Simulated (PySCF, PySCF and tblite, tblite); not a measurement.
# C6H5N3O: a path driven as rotation about a bond, and NMR exchange

Aim: the barrier and rate of rotation about a bond in C6H5N3O (`c1ccn(-c2ncno2)c1`), and what it does to NMR lines.

Computed with tblite 0.8.0 (tight binding) and PySCF 2.14.0 (DFT, with response routines of our own); each step states its level. Atoms count from 0 throughout.

## 1. The molecule as given

15 atoms, charge 0, multiplicity 1; geometry from: force field or distance geometry start.

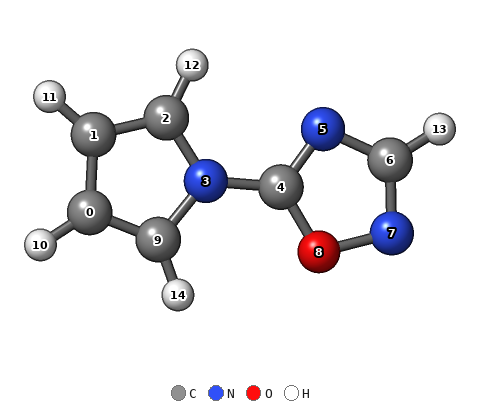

The starting geometry (carbon grey, nitrogen blue, oxygen red, hydrogen white), atoms numbered.

## 2. GFN2-xTB relaxation, start minimum

Job settings and geometry (Å):

```
{"job": {"xc": "GFN2-xTB", "basis": "xTB", "kind": "relax"}, "charge": 0, "multiplicity": 1}
C     -2.483700    -0.439000     0.002000
C     -2.319200     0.902800    -0.433900
C     -0.948600     1.116700    -0.509400
N     -0.286800    -0.026400    -0.162800
C      1.097700    -0.214800    -0.108000
N      1.950900     0.740100    -0.432900
C      3.159800     0.125400    -0.253000
N      3.103300    -1.142700     0.159900
O      1.727900    -1.383200     0.248900
C     -1.242500    -0.986500     0.165600
H     -3.435500    -0.946200     0.175300
H     -3.093000     1.618700    -0.642600
H     -0.406600     2.004600    -0.791000
H      4.114500     0.607700    -0.419300
H     -0.942700    -1.969200     0.475100
```

Started as:

```bash
> OMP_NUM_THREADS=1 python ens_run.py task.json out
```

The driver reads the study from task.json and runs its stages one after another.

Log:

```text
step      E/eV     max force
  0    -767.15359    2.778
  1    -767.29757    0.891
  2    -767.32856    0.480
  3    -767.35753    0.541
  4    -767.38705    0.498
  5    -767.40121    0.278
  6    -767.40648    0.210
  7    -767.40977    0.167
  8    -767.41187    0.135
  9    -767.41298    0.128
 10    -767.41383    0.103
 11    -767.41475    0.084
 12    -767.41530    0.075
 13    -767.41550    0.027
 14    -767.41557    0.026
 15    -767.41565    0.029
 16    -767.41579    0.031
 17    -767.41595    0.041
 18    -767.41618    0.062
 19    -767.41644    0.070
 20    -767.41670    0.061
 21    -767.41690    0.054
 22    -767.41706    0.052
 23    -767.41723    0.047
 24    -767.41739    0.037
 25    -767.41749    0.022
 26    -767.41755    0.017
 27    -767.41759    0.020
 28    -767.41762    0.015
 29    -767.41763    0.008
 30    -767.41764    0.006
 31    -767.41764    0.004
 32    -767.41765    0.004
 33    -767.41765    0.003
```

Relaxing gained 0.264 eV and moved the atoms by 0.07 Å on average (rms).

## 3. Relaxed scan, rotation

Job settings and geometry (Å):

```
{"job": {"xc": "GFN2-xTB", "basis": "xTB", "coordinate": [["t", [2, 3, 4, 5], 0.25], ["t", [2, 3, 4, 8], 0.25], ["t", [9, 3, 4, 5], 0.25], ["t", [9, 3, 4, 8], 0.25]], "kind": "drive"}, "charge": 0, "multiplicity": 1}
C     -2.436408    -0.458400     0.008869
C     -2.276991     0.887887    -0.421447
C     -0.945284     1.132879    -0.515976
N     -0.275094    -0.016211    -0.158506
C      1.069506    -0.151946    -0.132549
N      1.957275     0.756299    -0.434683
C      3.122990     0.093362    -0.239248
N      2.975898    -1.132663     0.154299
O      1.624205    -1.318537     0.232532
C     -1.196003    -0.988782     0.162275
H     -3.367779    -0.960009     0.179767
H     -3.067652     1.579739    -0.631625
H     -0.395621     2.005955    -0.801289
H      4.081064     0.542239    -0.396557
H     -0.874521    -1.963822     0.467956
```

Log:

```text
point  coordinate     E/eV
  0    104.500     -767.39639
  1    119.200     -767.33609
  2    134.100     -767.24988
  3    149.100     -767.15452
  4    164.400     -767.07827
  5    179.900     -767.04826
  6    195.400     -767.07618
  7    210.700     -767.15451
  8    225.700     -767.24819
  9    240.500     -767.33377
 10    255.300     -767.39555
 11    269.900     -767.41645
```

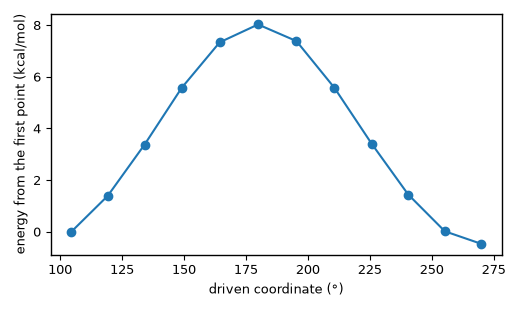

Energy along the scan.

## 4. Nudged elastic band, leg 1

The job, as its differences from that of step 3:

```diff
@@ -1,2 +1,2 @@
-{"job": {"xc": "GFN2-xTB", "basis": "xTB", "coordinate": [["t", [2, 3, 4, 5], 0.25], ["t", [2, 3, 4, 8], 0.25], ["t", [9, 3, 4, 5], 0.25], ["t", [9, 3, 4, 8], 0.25]], "kind": "drive"}, "charge": 0, "multiplicity": 1}
+{"job": {"xc": "GFN2-xTB", "basis": "xTB", "kind": "neb"}, "charge": 0, "multiplicity": 1}
 C     -2.436408    -0.458400     0.008869
```

Log:

```text
image   E - E0 / eV
  0       0.0000
  1       0.0873
  2       0.2691
  3       0.3684
  4       0.2543
  5       0.0690
  6       0.0000
```

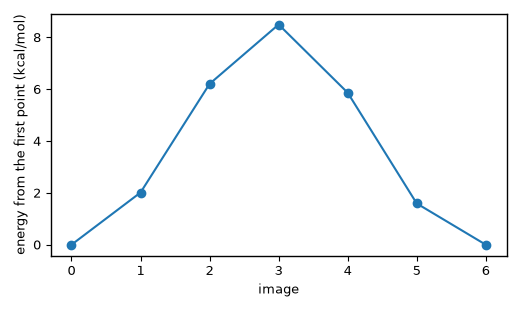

Energy along the band.

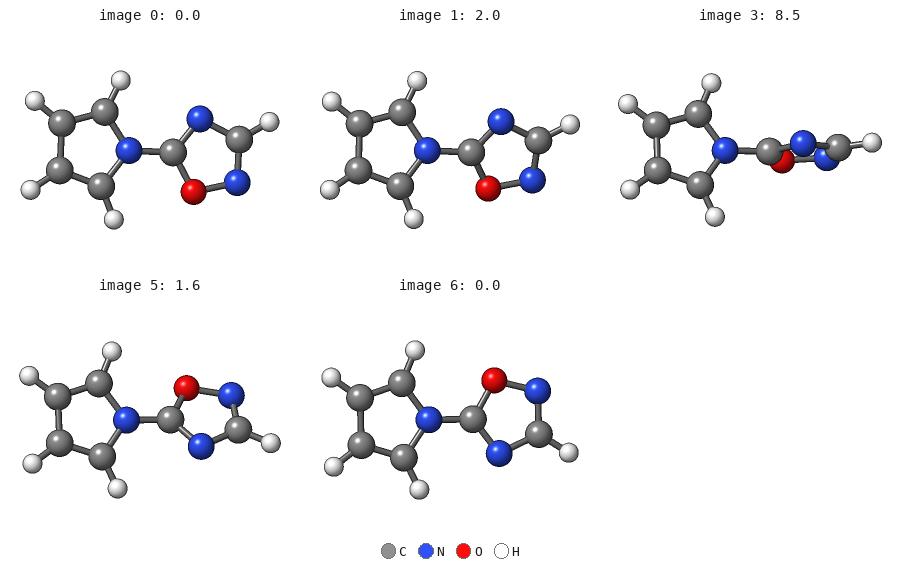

Images along the band, with energies in kcal/mol.

## 5. Saddle search, leg 1

Job settings and geometry (Å):

```
{"job": {"xc": "GFN2-xTB", "basis": "xTB", "kind": "saddle"}, "charge": 0, "multiplicity": 1}
C     -2.428280    -0.364915     0.422746
C     -2.312297     0.763782    -0.417539
C     -0.986358     0.959280    -0.658752
N     -0.282532    -0.008319     0.013290
C      1.085815    -0.138042    -0.014867
N      1.955176     0.367594     0.806497
C      3.135791    -0.033984     0.272902
N      3.002205    -0.747096    -0.803139
O      1.668539    -0.829576    -1.010647
C     -1.168032    -0.819763     0.674646
H     -3.338212    -0.788625     0.796786
H     -3.117002     1.360866    -0.797487
H     -0.478073     1.702222    -1.241253
H      4.086310     0.221069     0.692085
H     -0.823052    -1.644495     1.264732
```

Log:

```text
step      E/eV     max force
  0    -767.04929   0.0515
  1    -767.05049   0.1142
  2    -767.05011   0.0215
  3    -767.05071   0.0314
  4    -767.05073   0.0054
  5    -767.05073   0.0010
lowest wavenumbers (cm-1): -94.1 89.9 113.9 382.5 383.2 414.8
```

Point group Cs; 1 imaginary mode, 94i cm⁻¹, carried by N5, O8, C2, C9. Steps downhill from it reached both ends.

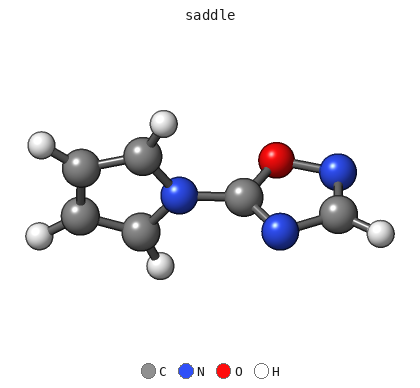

The saddle point.

## 6. Shieldings, start: PBE0/pcSseg-1 in acetone

Job settings and geometry (Å):

```
{"job": {"kind": "nmr", "xc": "PBE0", "basis": "pcSseg-1", "solvent": "acetone", "pop": false}, "charge": 0, "multiplicity": 1}
C     -2.436408    -0.458400     0.008869
C     -2.276991     0.887887    -0.421447
C     -0.945284     1.132879    -0.515976
N     -0.275094    -0.016211    -0.158506
C      1.069506    -0.151946    -0.132549
N      1.957275     0.756299    -0.434683
C      3.122990     0.093362    -0.239248
N      2.975898    -1.132663     0.154299
O      1.624205    -1.318537     0.232532
C     -1.196003    -0.988782     0.162275
H     -3.367779    -0.960009     0.179767
H     -3.067652     1.579739    -0.631625
H     -0.395621     2.005955    -0.801289
H      4.081064     0.542239    -0.396557
H     -0.874521    -1.963822     0.467956
```

Log:

```text
coarse grid: 13888 points
cycle   1  E = -470.3362468196  dE =  2.417e+00  |g| = 6.472e-01  |ddm| = 3.848e+00
cycle   2  E = -470.2185337252  dE =  1.177e-01  |g| = 9.968e-01  |ddm| = 1.121e+00
cycle   3  E = -470.4260816720  dE = -2.075e-01  |g| = 1.096e-01  |ddm| = 7.021e-01
cycle   4  E = -470.4280860060  dE = -2.004e-03  |g| = 5.542e-02  |ddm| = 1.171e-01
cycle   5  E = -470.4287427080  dE = -6.567e-04  |g| = 1.321e-02  |ddm| = 4.480e-02
cycle   6  E = -470.4287704082  dE = -2.770e-05  |g| = 5.820e-03  |ddm| = 1.095e-02
cycle   7  E = -470.4287775672  dE = -7.159e-06  |g| = 1.005e-03  |ddm| = 4.425e-03
final grid: 138296 points
cycle   8  E = -470.4935823730  dE = -3.661e-05  |g| = 1.120e-02  |ddm| = 3.659e-02
cycle   9  E = -470.4935484704  dE =  3.390e-05  |g| = 1.794e-02  |ddm| = 1.702e-02
cycle  10  E = -470.4936065895  dE = -5.812e-05  |g| = 1.845e-03  |ddm| = 1.021e-02
cycle  11  E = -470.4936072898  dE = -7.003e-07  |g| = 3.570e-04  |ddm| = 1.469e-03
cycle  12  E = -470.4936073110  dE = -2.112e-08  |g| = 1.862e-04  |ddm| = 3.550e-04
cycle  13  E = -470.4936073179  dE = -6.970e-09  |g| = 4.637e-05  |ddm| = 1.399e-04
cycle  14  E = -470.4936073184  dE = -4.374e-10  |g| = 1.496e-05  |ddm| = 4.281e-05
converged SCF energy = -470.4936073184

GIAO shielding tensors (ppm)
atom      isotropic    diamagn.    paramagn.     s11        s22        s33       span
  0 C       65.837     257.006    -191.168    -17.588     54.107    160.993    178.581
  1 C       66.515     256.947    -190.432    -17.703     54.552    162.695    180.397
  2 C       61.558     249.927    -188.369    -19.211     70.475    133.411    152.622
  3 N       76.657     334.029    -257.372     24.841     38.052    167.078    142.237
  4 C       10.924     248.356    -237.432    -56.157     23.463     65.465    121.623
  5 N       29.862     328.748    -298.886   -111.060    -11.907    212.553    323.613
  6 C       22.298     251.144    -228.846    -74.411     35.282    106.022    180.433
  7 N     -107.085     319.981    -427.066   -288.073    -82.437     49.254    337.327
  8 O      -26.766     399.119    -425.885   -130.576    -69.150    119.427    250.003
  9 C       62.795     250.638    -187.843    -19.589     70.415    137.559    157.148
 10 H       24.783      31.365      -6.582     22.234     25.415     26.700      4.465
 11 H       24.773      31.320      -6.546     22.243     25.432     26.645      4.402
 12 H       23.868      31.358      -7.490     19.132     25.580     26.891      7.759
 13 H       23.075      26.841      -3.767     20.858     23.885     24.481      3.623
 14 H       23.968      31.587      -7.619     19.298     25.656     26.950      7.653
```

Wall time 23 s (1 thread of Arm Neoverse V2, shared host); peak memory 0.92 GiB.

This run: HOMO -6.89 eV, LUMO -1.25 eV; dipole 1.74 D.

## 7. Shieldings, saddle of leg 1: PBE0/pcSseg-1 in acetone

Job settings and geometry (Å):

```
{"job": {"kind": "nmr", "xc": "PBE0", "basis": "pcSseg-1", "solvent": "acetone", "pop": false}, "charge": 0, "multiplicity": 1}
C     -2.416297    -0.369329     0.425288
C     -2.324051     0.766586    -0.408181
C     -1.003133     0.980106    -0.664296
N     -0.281179     0.012914    -0.013338
C      1.087064    -0.116276    -0.037963
N      1.952547     0.410116     0.774065
C      3.132800    -0.044667     0.285055
N      3.003081    -0.802265    -0.760550
O      1.671777    -0.863741    -0.990946
C     -1.148859    -0.814371     0.652332
H     -3.316407    -0.804471     0.810661
H     -3.141022     1.355368    -0.774187
H     -0.510932     1.732960    -1.246549
H      4.079477     0.197934     0.719659
H     -0.784866    -1.640863     1.228948
```

Log:

```text
coarse grid: 13888 points
cycle   1  E = -470.3209922175  dE =  2.433e+00  |g| = 6.535e-01  |ddm| = 3.859e+00
cycle   2  E = -470.1941754935  dE =  1.268e-01  |g| = 1.021e+00  |ddm| = 1.176e+00
cycle   3  E = -470.4139400332  dE = -2.198e-01  |g| = 1.194e-01  |ddm| = 7.547e-01
cycle   4  E = -470.4164041447  dE = -2.464e-03  |g| = 5.868e-02  |ddm| = 1.324e-01
cycle   5  E = -470.4171193636  dE = -7.152e-04  |g| = 1.620e-02  |ddm| = 4.948e-02
cycle   6  E = -470.4171628975  dE = -4.353e-05  |g| = 5.449e-03  |ddm| = 1.166e-02
cycle   7  E = -470.4171687641  dE = -5.867e-06  |g| = 8.421e-04  |ddm| = 3.965e-03
final grid: 138296 points
cycle   8  E = -470.4824073421  dE = -3.010e-05  |g| = 1.240e-02  |ddm| = 3.138e-02
cycle   9  E = -470.4823591489  dE =  4.819e-05  |g| = 2.073e-02  |ddm| = 1.898e-02
cycle  10  E = -470.4824363206  dE = -7.717e-05  |g| = 2.078e-03  |ddm| = 1.165e-02
cycle  11  E = -470.4824372480  dE = -9.274e-07  |g| = 3.832e-04  |ddm| = 1.682e-03
cycle  12  E = -470.4824372726  dE = -2.461e-08  |g| = 1.881e-04  |ddm| = 3.631e-04
cycle  13  E = -470.4824372797  dE = -7.100e-09  |g| = 4.413e-05  |ddm| = 1.353e-04
cycle  14  E = -470.4824372801  dE = -4.129e-10  |g| = 1.260e-05  |ddm| = 4.270e-05
converged SCF energy = -470.4824372801

GIAO shielding tensors (ppm)
atom      isotropic    diamagn.    paramagn.     s11        s22        s33       span
  0 C       70.313     257.214    -186.901    -12.268     57.854    165.354    177.622
  1 C       70.312     257.218    -186.905    -12.276     57.855    165.358    177.633
  2 C       58.519     250.865    -192.345    -24.866     66.238    134.186    159.051
  3 N       94.407     333.697    -239.290     19.100    112.609    151.512    132.412
  4 C        5.826     249.522    -243.696    -72.578     18.931     71.124    143.703
  5 N      -12.974     326.615    -339.589   -187.114    -66.862    215.054    402.167
  6 C       21.538     251.609    -230.071    -75.827     32.237    108.203    184.030
  7 N     -127.088     319.470    -446.559   -337.979   -105.402     62.117    400.096
  8 O      -84.873     398.686    -483.559   -243.718   -135.119    124.218    367.936
  9 C       58.527     250.874    -192.346    -24.856     66.245    134.193    159.049
 10 H       24.833      31.482      -6.648     22.445     25.194     26.861      4.416
 11 H       24.833      31.482      -6.649     22.445     25.194     26.860      4.416
 12 H       24.554      31.239      -6.686     21.206     25.028     27.427      6.221
 13 H       22.743      26.716      -3.973     20.810     23.188     24.231      3.421
 14 H       24.555      31.238      -6.684     21.208     25.027     27.428      6.220
```

It took 29 s on 1 thread of Arm Neoverse V2, shared host; peak memory 0.94 GiB.

In short: HOMO -6.71 eV, LUMO -1.26 eV; dipole 0.84 D.

The fields below are evaluated on a grid from the run's orbitals.

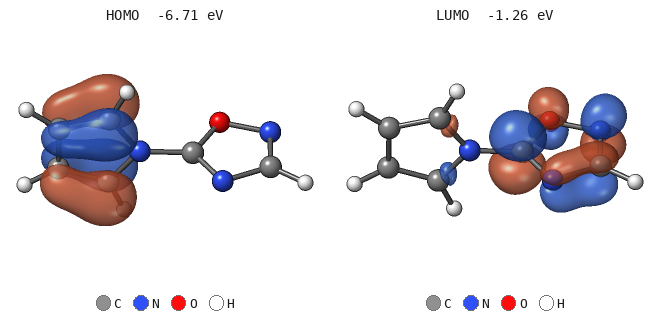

PBE0/pcSseg-1 orbitals near the gap, drawn at the value that encloses 70 % of each; the two colours are the two signs.

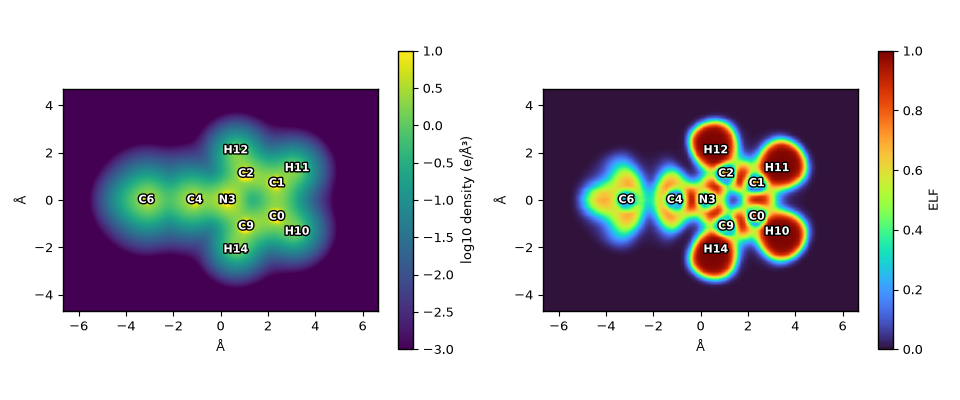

Density (left) and ELF (right) in a plane through or near 11 of the atoms.

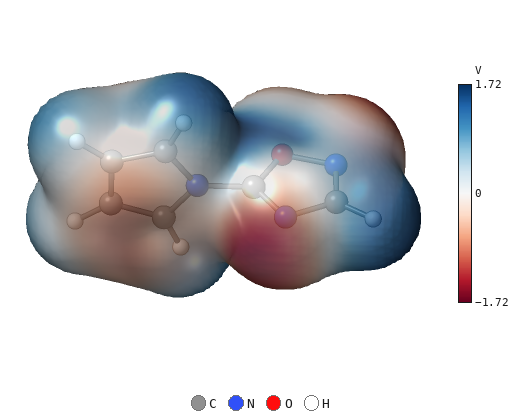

Electrostatic potential on the surface of density 0.002 e/bohr³; red is low, blue high. It runs from -1.45 V near N7 to 1.72 V near H13.

## 8. The path in numbers

Job settings and geometry (Å):

```
{"job": {"smiles": "c1ccn(-c2ncno2)c1", "charge": 0, "mult": 1, "motion": "rotation", "what": "biaryl", "atoms": [3, 4], "drives": [{"terms": [["t", [2, 3, 4, 5], 0.25], ["t", [2, 3, 4, 8], 0.25], ["t", [9, 3, 4, 5], 0.25], ["t", [9, 3, 4, 8], 0.25]], "by": 180, "n": 12}], "study": "path", "level": {"kind": "nmr", "xc": "PBE0", "basis": "pcSseg-1", "solvent": "acetone"}, "fields": [60, 80, 250], "first": 2, "seed": 151, "kind": "path"}, "charge": 0, "multiplicity": 1}
C     -2.436408    -0.458400     0.008869
C     -2.276991     0.887887    -0.421447
C     -0.945284     1.132879    -0.515976
N     -0.275094    -0.016211    -0.158506
C      1.069506    -0.151946    -0.132549
N      1.957275     0.756299    -0.434683
C      3.122990     0.093362    -0.239248
N      2.975898    -1.132663     0.154299
O      1.624205    -1.318537     0.232532
C     -1.196003    -0.988782     0.162275
H     -3.367779    -0.960009     0.179767
H     -3.067652     1.579739    -0.631625
H     -0.395621     2.005955    -0.801289
H      4.081064     0.542239    -0.396557
H     -0.874521    -1.963822     0.467956
```

Log:

```text
stationary points (kcal/mol above the start)
  n  kind          group   xTB      DFT    lowest mode
  0  minimum      Cs       0.00     0.00      82.4
  1  saddle       Cs       8.46     7.07     -94.1
  2  minimum      Cs       0.00     0.00      82.2

GFN2-xTB energies: T/K, barrier G, reaction G (kcal/mol), k forward, k back (1/s)
 150.00     8.28    -0.00       5.41       5.41
 200.00     8.37    -0.00      6e+03   5.99e+03
 250.00     8.47    -0.00   4.07e+05   4.07e+05
 298.15     8.59    -0.00   6.26e+06   6.25e+06
 350.00     8.73    -0.00   5.14e+07   5.14e+07
 400.00     8.88    -0.00   2.35e+08   2.34e+08
 500.00     9.20    -0.00   1.98e+09   1.98e+09

PBE0/pcSseg-1 + D3(BJ), IEF-PCM acetone energies: T/K, barrier G, reaction G (kcal/mol), k forward, k back (1/s)
 150.00     6.89    -0.00        578        577
 200.00     6.97    -0.00   1.99e+05   1.99e+05
 250.00     7.08    -0.00   6.71e+06    6.7e+06
 298.15     7.20    -0.00   6.56e+07   6.55e+07
 350.00     7.34    -0.00   3.81e+08    3.8e+08
 400.00     7.49    -0.00   1.35e+09   1.35e+09
 500.00     7.81    -0.00   8.03e+09   8.02e+09
```

Barriers by level (kcal/mol; entropies in cal/(mol K)). Zero-point and thermal terms come from xTB in every row. ΔG‡ leaves symmetry out; the rate counts equivalent paths (a factor of 2); effective ΔG‡, where given, is the barrier that would give that rate by Eyring's equation alone:

```
                                  level   ΔE‡  with zero-point   ΔH‡   ΔS‡  ΔG‡ (298 K)  ΔE of reaction  k at 298 K (1/s)  effective ΔG‡
                               GFN2-xTB  8.46             8.17  7.73  -2.9         8.59            0.00           6.3e+06           8.18
PBE0/pcSseg-1 + D3(BJ), IEF-PCM acetone  7.07             6.77  6.34  -2.9         7.20            0.00           6.6e+07           6.79
```

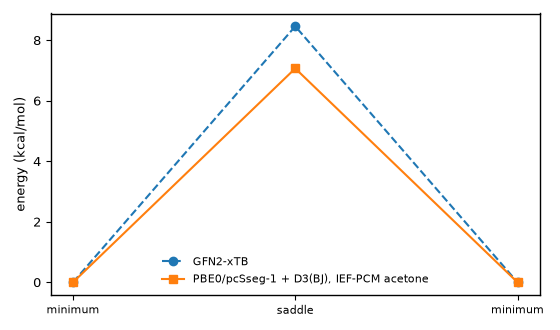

The xTB stationary points, at both levels.

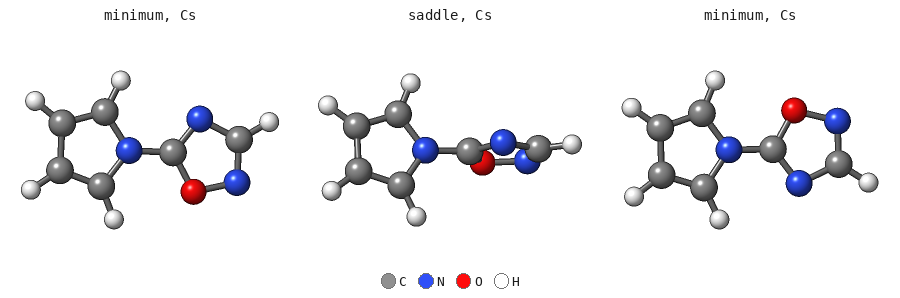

The stationary points in order.

Sites that the driver pairs across this motion, and where their lines would merge (no couplings; faster rotations or exchange between molecules can average them sooner):

```
 nucleus  sites: shielding (ppm)  proton frequency (MHz)  spread (Hz)  coalescence (K)  lines at 298 K
$^{13}$C      C2: 61.6; C9: 62.8                      60           19              135               1
$^{13}$C      C2: 61.6; C9: 62.8                      80           25              136               1
$^{13}$C      C2: 61.6; C9: 62.8                     250           78              143               1
$^{13}$C      C0: 65.8; C1: 66.5                      60           10              132               1
$^{13}$C      C0: 65.8; C1: 66.5                      80           14              133               1
$^{13}$C      C0: 65.8; C1: 66.5                     250           43              139               1
 $^{1}$H  H12: 23.87; H14: 23.97                      60            6              129               1
 $^{1}$H  H12: 23.87; H14: 23.97                      80            8              130               1
 $^{1}$H  H12: 23.87; H14: 23.97                     250           25              136               1
```

## 9. Outcome

```
                                         quantity                              value
barrier (PBE0/pcSseg-1 + D3(BJ), IEF-PCM acetone)   ΔE‡ 7.1, ΔG‡(298 K) 7.2 kcal/mol
                               barrier (GFN2-xTB)                   ΔE‡ 8.5 kcal/mol
                                    rate at 298 K                        6.6e+07 s⁻¹
                                  end of the path  the start, renumbered or mirrored
                       coalescence of $^{13}$C C2                   143 K at 250 MHz
```

**Reading.** DFT puts the top 7.1 kcal/mol above the start (xTB: 8.5); the rate from the DFT barrier is 6.6e+07 s⁻¹ at 298 K. An error of 1.4 kcal/mol changes that rate tenfold. The $^{13}$C lines of C2 and its partners, 78 Hz apart at 250 MHz, merge at 143 K, so by this path alone the exchange at 298 K is fast for them; other paths were not followed.
